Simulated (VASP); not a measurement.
# AlV2C: convergence with the SCF threshold and precision settings

How sensitive are energy, pressure and forces of AlV2C to the SCF threshold and precision settings? The series runs use PBE. The SCF threshold tried: EDIFF = 0.01; EDIFF = 0.001; EDIFF = 1E-04; EDIFF = 1E-05; EDIFF = 1E-06; EDIFF = 1E-08. The precision settings tried: PREC = Low; PREC = Medium; PREC = Normal; PREC = Single; PREC = Accurate; LREAL = Auto; ADDGRID = .TRUE.; LASPH = .FALSE.. The start is a computed cell from the Materials Project.

Main program and level: VASP 6.6.1; PBE, spin-polarised from a ferromagnetic start; plane waves and PAW (Al, V_sv, C).

## (1) The starting structure

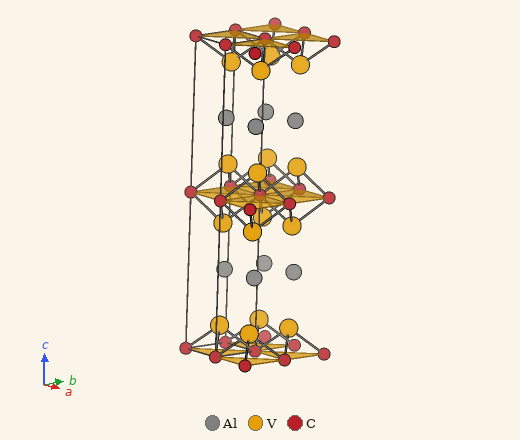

The starting structure, seen slightly off an axis (aluminium grey, vanadium orange, carbon red). 2×2×1 cells are drawn. Bonds to atoms that aren't drawn are left out. Some periodic images of atoms are drawn too.

As a file:

```xyz
8
Lattice="2.8876 0.0000 0.0000 -1.4438 2.5007 0.0000 0.0000 0.0000 13.1048" Properties=species:S:1:pos:R:3 pbc="T T T"
Al    0.0000    1.6672    3.2762
Al    1.4438    0.8336    9.8286
V     0.0000    1.6672    7.6845
V     1.4438    0.8336    5.4204
V     1.4438    0.8336    1.1320
V     0.0000    1.6672   11.9728
C     0.0000    0.0000    0.0000
C     0.0000    0.0000    6.5524
```

## (2) SCF threshold: EDIFF = 0.01

EDIFF stops the electronic loop; forces need it tighter than energies do. PBE, the usual starting point, adds the gradient of the density.

File INCAR:

```
SYSTEM = AlV2C
PREC = Accurate
ENCUT = 520
EDIFF = 0.01
NELM = 100
ISMEAR = -1
SIGMA = 0.05
LREAL = .FALSE.
ALGO = Normal
GGA = PE
NBANDS = 50
ISPIN = 2
MAGMOM = 0 0 2 2 2 2 0 0
LASPH = .TRUE.
LMAXMIX = 4
LORBIT = 11
LWAVE = .FALSE.
LCHARG = .FALSE.
KPAR = 8
ISIF = 2
```

File POSCAR:

```
AlV2C
1.0
    2.8875990726      0.0000000000      0.0000000000
   -1.4437995363      2.5007341528      0.0000000000
    0.0000000000      0.0000000000     13.1048231100
Al V C
2 4 2
Direct
    0.3333333300      0.6666666700      0.2500000000
    0.6666666700      0.3333333300      0.7500000000
    0.3333333300      0.6666666700      0.5863842200
    0.6666666700      0.3333333300      0.4136157800
    0.6666666700      0.3333333300      0.0863842200
    0.3333333300      0.6666666700      0.9136157800
    0.0000000000      0.0000000000      0.0000000000
    0.0000000000      0.0000000000      0.5000000000
```

File KPOINTS:

```
Automatic mesh
0
Gamma
8 8 2
0 0 0
```

The projector-augmented-wave data sets are Al, V_sv and C (PBE family, release 64).

Run with:

```console
$ mpirun -np 8 vasp_std
```

Log:

```text
[banner, memory and clock lines left out]
running    8 mpi-ranks, on    1 nodes
 distrk:  each k-point on    1 cores,    8 groups
 distr:  one band on    1 cores,    1 groups

 POSCAR found type information on POSCAR AlV C
 POSCAR found :  3 types and       8 ions
|                                                                             |
|           W    W    AA    RRRRR   N    N  II  N    N   GGGG   !!!           |
|           W    W   A  A   R    R  NN   N  II  NN   N  G    G  !!!           |
|           W    W  A    A  R    R  N N  N  II  N N  N  G       !!!           |
|           W WW W  AAAAAA  RRRRR   N  N N  II  N  N N  G  GGG   !            |
|           WW  WW  A    A  R   R   N   NN  II  N   NN  G    G                |
|           W    W  A    A  R    R  N    N  II  N    N   GGGG   !!!           |
|                                                                             |
|     For optimal performance we recommend to set                             |
|       NCORE = 2 up to number-of-cores-per-socket                            |
|     NCORE specifies how many cores store one orbital (NPAR=cpu/NCORE).      |
|     This setting can greatly improve the performance of VASP for DFT.       |
|     The default, NCORE=1 might be grossly inefficient on modern             |
|     multi-core architectures or massively parallel machines. Do your        |
|     Unfortunately you need to use the default for GW and RPA                |
|     calculations (for HF NCORE is supported but not extensively tested      |
|     yet).                                                                   |
|                                                                             |

 LDA part: xc-table for (Slater+PW92), standard interpolation
 POSCAR, INCAR and KPOINTS ok, starting setup
 FFT: planning ... GRIDC
 FFT: planning ... GRID_SOFT
 FFT: planning ... GRID
 WAVECAR not read
 entering main loop
       N       E                     dE             d eps       ncg     rms          rms(c)
DAV:   1     0.889754868792E+03    0.88975E+03   -0.36542E+04  4024   0.141E+03
DAV:   2    -0.221227775091E+02   -0.91188E+03   -0.87499E+03  4072   0.478E+02
DAV:   3    -0.786896838031E+02   -0.56567E+02   -0.54702E+02  4812   0.125E+02
DAV:   4    -0.803703419149E+02   -0.16807E+01   -0.16708E+01  4714   0.196E+01
DAV:   5    -0.803947342715E+02   -0.24392E-01   -0.24376E-01  4634   0.268E+00    0.591E+01
DAV:   6    -0.667837901903E+02    0.13611E+02   -0.99930E+01  4796   0.642E+01    0.179E+01
DAV:   7    -0.658466456573E+02    0.93714E+00   -0.27451E+01  4450   0.359E+01    0.170E+01
DAV:   8    -0.658394803443E+02    0.71653E-02   -0.21547E+00  4532   0.771E+00    0.835E+00
DAV:   9    -0.659505068444E+02   -0.11103E+00   -0.66931E-01  4646   0.528E+00    0.203E+00
DAV:  10    -0.660269031195E+02   -0.76396E-01   -0.46858E-02  3702   0.129E+00    0.140E+00
DAV:  11    -0.660941764892E+02   -0.67273E-01   -0.62290E-02  4064   0.146E+00    0.739E-01
DAV:  12    -0.660952331591E+02   -0.10567E-02   -0.85945E-03  2148   0.603E-01
   1 F= -.66095233E+02 E0= -.66074423E+02  d E =-.416197E-01  mag=     0.0926
```

Wall time 37 s (8 MPI ranks of AMD EPYC 7R43, shared host); peak memory 2.6 GiB; 4.6 min of CPU time.

The logs omit lines about the potential files and the build; timing stands in the text.

From OUTCAR (step 2):

```text
ion  position               nearest neighbor table
   1  0.333  0.667  0.250-   4 2.72   5 2.72   4 2.72   5 2.72   4 2.72   5 2.72
   2  0.667  0.333  0.750-   3 2.72   6 2.72   3 2.72   6 2.72   3 2.72   6 2.72
   3  0.333  0.667  0.586-   8 2.02   8 2.02   8 2.02   2 2.72   2 2.72   2 2.72   4 2.81   4 2.81
                             4 2.81
   4  0.667  0.333  0.414-   8 2.02   8 2.02   8 2.02   1 2.72   1 2.72   1 2.72   3 2.81   3 2.81
                             3 2.81
   5  0.667  0.333  0.086-   7 2.02   7 2.02   7 2.02   1 2.72   1 2.72   1 2.72   6 2.81   6 2.81
                             6 2.81
   6  0.333  0.667  0.914-   7 2.02   7 2.02   7 2.02   2 2.72   2 2.72   2 2.72   5 2.81   5 2.81
                             5 2.81
   7  0.000  0.000  0.000-   5 2.02   6 2.02   6 2.02   5 2.02   5 2.02   6 2.02
   8  0.000  0.000  0.500-   3 2.02   4 2.02   3 2.02   4 2.02   4 2.02   3 2.02

  LATTYP: Found a hexagonal cell.
 ALAT       =     2.8875990726
 C/A-ratio  =     4.5383111646

 Subroutine GETGRP returns: Found 24 space group operations
 (whereof 12 operations were pure point group operations)

The static configuration has the point symmetry D_3d.
 The point group associated with its full space group is D_6h.

 Found     20 irreducible k-points:

   k-points           NKPTS =     20   k-points in BZ     NKDIM =     20   number of bands    NBANDS=     50

   dimension x,y,z NGX =    24 NGY =   24 NGZ =   98
   dimension x,y,z NGXF=    48 NGYF=   48 NGZF=  196

   ENCUT  =  520.0 eV  38.22 Ry    6.18 a.u.   5.37  5.37 24.37*2*pi/ulx,y,z

   NELECT =      66.0000    total number of electrons

 k-points in reciprocal lattice and weights: Automatic mesh
   0.00000000  0.00000000  0.00000000       0.008
   0.12500000  0.00000000  0.00000000       0.047
   0.25000000  0.00000000  0.00000000       0.047
   0.37500000 -0.00000000  0.00000000       0.047
   0.50000000  0.00000000  0.00000000       0.023
   0.12500000  0.12500000  0.00000000       0.047
   0.25000000  0.12500000  0.00000000       0.094
   0.37500000  0.12500000  0.00000000       0.094
   0.25000000  0.25000000  0.00000000       0.047
[...]
0.25000000  0.25000000  0.50000000       0.047
   0.37500000  0.25000000  0.50000000       0.047

 average (electrostatic) potential at core
       1 -70.2824       2 -70.2824       3 -70.9943       4 -70.9943       5 -70.9943
       6 -70.9943       7 -45.1277       8 -45.1277

 E-fermi :   9.6670

 spin component 1
 k-point     1 :       0.0000    0.0000    0.0000
  band No.  band energies     occupation
    ...
     30       8.9653      1.00000
     31       9.3866      0.99634
     32       9.3866      0.99634
     33       9.4025      0.99498
     34       9.4025      0.99498
     35      10.2248      0.00001
     36      10.2248      0.00001
     37      10.2641      0.00001
     38      10.2641      0.00001
     39      10.9806      0.00000
    ...

 k-point     2 :       0.1250    0.0000    0.0000
  band No.  band energies     occupation
    ...
     30       8.9567      1.00000
     31       8.9930      1.00000
     32       9.1772      0.99994
     33       9.6017      0.78673
     34       9.6264      0.69251
     35       9.7661      0.12108
     36      10.1362      0.00008
     37      10.1527      0.00006
     38      10.1973      0.00002
     39      11.0475      0.00000
    ...

 k-point     3 :       0.2500    0.0000    0.0000
  band No.  band energies     occupation
    ...
     28       7.6267      1.00000
     29       8.0204      1.00000
     30       8.1716      1.00000
     31       8.7183      1.00000
     32       9.0461      1.00000
     33       9.6918      0.37874
     34      10.0040      0.00118
     35      10.0722      0.00030
     36      10.1292      0.00010
     37      10.5475      0.00000
    ...

 k-point     4 :       0.3750   -0.0000    0.0000
  band No.  band energies     occupation
    ...
     28       7.3751      1.00000
     29       7.7201      1.00000
     30       7.9276      1.00000
     31       7.9522      1.00000
     32       8.0356      1.00000
     33      10.2298      0.00001
     34      10.4287      0.00000
     35      10.4863      0.00000
     36      10.6026      0.00000
     37      11.1313      0.00000
    ...

 k-point     5 :       0.5000    0.0000    0.0000
  band No.  band energies     occupation
    ...
     28       6.6871      1.00000
     29       7.1349      1.00000
     30       7.2018      1.00000
     31       8.0895      1.00000
     32       8.1124      1.00000
     33      10.3349      0.00000
     34      10.6605      0.00000
     35      10.7312      0.00000
     36      10.8158      0.00000
     37      11.3978      0.00000
    ...

 k-point     6 :       0.1250    0.1250    0.0000
  band No.  band energies     occupation
    ...
     30       8.4718      1.00000
     31       8.6412      1.00000
     32       9.3463      0.99837
     33       9.4279      0.99170
     34       9.6231      0.70662
     35       9.7085      0.30382
     36      10.2941      0.00000
     37      10.3479      0.00000
     38      10.4143      0.00000
     39      10.9736      0.00000
    ...

  Total        0.2489046      0.2489046     -0.7716816     -0.0000000      0.0000000      0.0000000
  in kB        4.2141305      4.2141305    -13.0651121     -0.0000000      0.0000000      0.0000000
  external PRESSURE =      -1.5456171 kB  Pullay stress =       0.0000000 kB

  energy-cutoff  :      520.00
  volume of cell :       94.63
      direct lattice vectors                 reciprocal lattice vectors
     2.887599073  0.000000000  0.000000000     0.346308464  0.199941285  0.000000000
    -1.443799536  2.500734153  0.000000000     0.000000000  0.399882570  0.000000000
     0.000000000  0.000000000 13.104823110     0.000000000  0.000000000  0.076307783

 POSITION                                       TOTAL-FORCE (eV/Angst)
 -----------------------------------------------------------------------------------
     -0.00000      1.66716      3.27621        -0.000000     -0.000000      0.000000
      1.44380      0.83358      9.82862         0.000000     -0.000000      0.000000
     -0.00000      1.66716      7.68446        -0.000000     -0.000000     -0.386620
      1.44380      0.83358      5.42036         0.000000      0.000000      0.386620
      1.44380      0.83358      1.13205         0.000000      0.000000     -0.386620
     -0.00000      1.66716     11.97277        -0.000000     -0.000000      0.386620
      0.00000      0.00000      0.00000        -0.000000     -0.000000      0.000000
      0.00000      0.00000      6.55241         0.000000     -0.000000      0.000000
 -----------------------------------------------------------------------------------
    total drift:                               -0.000020      0.000011     -0.000001

  FREE ENERGIE OF THE ION-ELECTRON SYSTEM (eV)
  ---------------------------------------------------
  free  energy   TOTEN  =       -66.0952331591 eV

  energy  without entropy=      -66.0536134405  energy(sigma->0) =      -66.07442330

 total charge
# of ion       s       p       d       tot
------------------------------------------
    1        0.424   0.398   0.000   0.822
    2        0.424   0.398   0.000   0.822
    3        2.272   6.287   3.153  11.712
    4        2.272   6.287   3.153  11.712
    5        2.272   6.287   3.153  11.712
    6        2.272   6.287   3.153  11.712
    7        0.907   1.581   0.000   2.488
    8        0.907   1.581   0.000   2.488
--------------------------------------------------
tot         11.750  29.105  12.612  53.466

 magnetization (x)
# of ion       s       p       d       tot
------------------------------------------
    1       -0.000   0.000   0.000  -0.000
    2       -0.000   0.000   0.000  -0.000
    3        0.000   0.001   0.017   0.017
    4        0.000   0.001   0.017   0.017
    5        0.000   0.001   0.017   0.017
    6        0.000   0.001   0.017   0.017
    7       -0.001  -0.002   0.000  -0.003
    8       -0.001  -0.002   0.000  -0.003
--------------------------------------------------
tot         -0.002  -0.002   0.067   0.064

[... 6 further parts left out ...]
```

The moments of the start collapse, so the state is non-magnetic; other starts or orders were not tried. The k-mesh is coarse for a metal.

This step gave:

| Property | Result |
| --- | --- |
| SCF cycles | 12 |
| electrons | 66 |
| bands | 50 |
| irreducible k-points | 20 |
| symmetry operations | 24 |
| free energy (TOTEN) | -66.0952 eV |
| energy at zero smearing | -66.0744 eV |
| Fermi energy | 9.667 eV |
| pressure | -0.1546 GPa |
| moment of the cell, from the last line of the log | 0.0926 μB |
| metallic | yes |

Spin moment in the PAW sphere by atom:

```
atom  spin moment in the PAW sphere (μB)
 Al1                              0.0000
 Al2                              0.0000
  V3                              0.0170
  V4                              0.0170
  V5                              0.0170
  V6                              0.0170
  C7                             -0.0030
  C8                             -0.0030
```

The series starts at -8.2593 eV an atom and -0.15 GPa, after 12 cycles in 37 s.

## (3) SCF threshold: EDIFF = 0.001

INCAR, as its differences from that of step 2:

```diff
@@ -3,3 +3,3 @@
 ENCUT = 520
-EDIFF = 0.01
+EDIFF = 0.001
 NELM = 100
```

POSCAR is that of step 2.

KPOINTS is that of step 2.

Run with:

```console
$ mpirun -np 8 vasp_std
```

Log:

```text
[banner, memory and clock lines left out]
running    8 mpi-ranks, on    1 nodes
[...]
[... a notice as in an earlier step ...]

 LDA part: xc-table for (Slater+PW92), standard interpolation
 POSCAR, INCAR and KPOINTS ok, starting setup
[...]
entering main loop
       N       E                     dE             d eps       ncg     rms          rms(c)
[... 9 cycles as in an earlier step ...]
DAV:  10    -0.660269485823E+02   -0.76442E-01   -0.47312E-02  4434   0.129E+00    0.140E+00
DAV:  11    -0.660942288133E+02   -0.67280E-01   -0.62445E-02  4892   0.142E+00    0.742E-01
DAV:  12    -0.660952975343E+02   -0.10687E-02   -0.95059E-03  4134   0.585E-01    0.481E-01
DAV:  13    -0.660967796822E+02   -0.14821E-02   -0.50059E-03  3352   0.254E-01    0.232E-01
DAV:  14    -0.660970818132E+02   -0.30213E-03   -0.13716E-03  2516   0.238E-01
   1 F= -.66097082E+02 E0= -.66076367E+02  d E =-.414291E-01  mag=     0.0193
```

It took 41 s on 8 MPI ranks; peak memory 2.6 GiB.

OUTCAR, selected parts (step 3):

```text
  Total        2.1632278      2.1632278      1.1468696      0.0000000      0.0000000      0.0000000
  in kB       36.6249688     36.6249688     19.4173094      0.0000000      0.0000000      0.0000000
  external PRESSURE =      30.8890824 kB  Pullay stress =       0.0000000 kB

 POSITION                                       TOTAL-FORCE (eV/Angst)
 -----------------------------------------------------------------------------------
     -0.00000      1.66716      3.27621         0.000000      0.000000      0.000000
      1.44380      0.83358      9.82862         0.000000     -0.000000      0.000000
     -0.00000      1.66716      7.68446        -0.000000     -0.000000     -0.366729
      1.44380      0.83358      5.42036         0.000000     -0.000000      0.366729
      1.44380      0.83358      1.13205         0.000000      0.000000     -0.366729
     -0.00000      1.66716     11.97277        -0.000000     -0.000000      0.366729
      0.00000      0.00000      0.00000         0.000000     -0.000000      0.000000
      0.00000      0.00000      6.55241         0.000000     -0.000000      0.000000
 -----------------------------------------------------------------------------------
    total drift:                               -0.000019      0.000011     -0.000001

  FREE ENERGIE OF THE ION-ELECTRON SYSTEM (eV)
  ---------------------------------------------------
  free  energy   TOTEN  =       -66.0970818132 eV

  energy  without entropy=      -66.0556527420  energy(sigma->0) =      -66.07636728

 magnetization (x)
# of ion       s       p       d       tot
------------------------------------------
    1       -0.000  -0.000   0.000  -0.000
    2       -0.000  -0.000   0.000  -0.000
    3        0.000  -0.000   0.004   0.004
    4        0.000  -0.000   0.004   0.004
    5        0.000  -0.000   0.004   0.004
    6        0.000  -0.000   0.004   0.004
    7       -0.000  -0.000   0.000  -0.001
    8       -0.000  -0.000   0.000  -0.001
--------------------------------------------------
tot         -0.000  -0.001   0.014   0.013

[... 2 parts as in an earlier step ...]

[... 1 further part left out ...]
[key lines of the parts left out:]
E-fermi :   9.6538
```

Against the run before the energy moves by -0.24 meV an atom and the pressure by +3.24 GPa, after 14 cycles in 41 s.

## (4) SCF threshold: EDIFF = 1E-04

INCAR, as its differences from that of step 3:

```diff
@@ -3,3 +3,3 @@
 ENCUT = 520
-EDIFF = 0.001
+EDIFF = 1E-04
 NELM = 100
```

POSCAR is that of step 3.

KPOINTS is that of step 3.

Run with:

```console
$ mpirun -np 8 vasp_std
```

Log:

```text
[... set-up lines as in an earlier step ...]
 entering main loop
       N       E                     dE             d eps       ncg     rms          rms(c)
[... 11 cycles as in an earlier step ...]
DAV:  12    -0.660953004248E+02   -0.10716E-02   -0.95348E-03  4798   0.585E-01    0.482E-01
DAV:  13    -0.660967813678E+02   -0.14809E-02   -0.49993E-03  3698   0.248E-01    0.233E-01
DAV:  14    -0.660970896416E+02   -0.30827E-03   -0.14157E-03  4514   0.234E-01    0.863E-02
DAV:  15    -0.660970594735E+02    0.30168E-04   -0.10665E-04  2324   0.651E-02
   1 F= -.66097059E+02 E0= -.66076313E+02  d E =-.414920E-01  mag=     0.0060
```

It took 44 s on 8 MPI ranks; peak memory 2.6 GiB; 5.7 min of CPU time.

Parts of OUTCAR (step 4):

```text
  Total        1.8810467      1.8810467      0.8220495      0.0000000     -0.0000000      0.0000000
  in kB       31.8474440     31.8474440     13.9178756      0.0000000     -0.0000000      0.0000000
  external PRESSURE =      25.8709212 kB  Pullay stress =       0.0000000 kB

 POSITION                                       TOTAL-FORCE (eV/Angst)
 -----------------------------------------------------------------------------------
     -0.00000      1.66716      3.27621         0.000000      0.000000      0.000000
      1.44380      0.83358      9.82862         0.000000      0.000000      0.000000
     -0.00000      1.66716      7.68446        -0.000000     -0.000000     -0.372292
      1.44380      0.83358      5.42036        -0.000000      0.000000      0.372292
      1.44380      0.83358      1.13205        -0.000000     -0.000000     -0.372292
     -0.00000      1.66716     11.97277         0.000000     -0.000000      0.372292
      0.00000      0.00000      0.00000         0.000000      0.000000      0.000000
      0.00000      0.00000      6.55241         0.000000      0.000000      0.000000
 -----------------------------------------------------------------------------------
    total drift:                               -0.000019      0.000011     -0.000001

  FREE ENERGIE OF THE ION-ELECTRON SYSTEM (eV)
  ---------------------------------------------------
  free  energy   TOTEN  =       -66.0970594735 eV

  energy  without entropy=      -66.0555675109  energy(sigma->0) =      -66.07631349

 magnetization (x)
# of ion       s       p       d       tot
------------------------------------------
    1       -0.000  -0.000   0.000  -0.000
    2       -0.000  -0.000   0.000  -0.000
    3        0.000   0.000   0.002   0.002
    4        0.000   0.000   0.002   0.002
    5        0.000   0.000   0.002   0.002
    6        0.000   0.000   0.002   0.002
    7       -0.000  -0.000   0.000  -0.000
    8       -0.000  -0.000   0.000  -0.000
--------------------------------------------------
tot         -0.000  -0.000   0.008   0.008

[... 2 parts as in an earlier step ...]

[... 1 further part left out ...]
[key lines of the parts left out:]
E-fermi :   9.6557
```

Against the run before the energy moves by +0.01 meV an atom and the pressure by -0.50 GPa, after 15 cycles in 44 s.

(Continued in part 2 of 3.)

[Lines on the potential files, build, host, timing and source positions are cut from VASP's logs without a mark.]

[Logs are printed without paths, hosts, clocks, repeated set-up lines and the standing remarks that a program may print on its own settings, such as how far it seeks lower states.]

[Hosts, paths, dates, database ids (printed as entryN), source tags and the programs' standing remarks are cut or masked in the printed files.]

[A measured line is paired with the nearest computed mode of its activity, which favours agreement.]

[In band tables of VASP the shares of atoms and orbitals are scaled to a sum of 1 inside the atoms' spheres.]
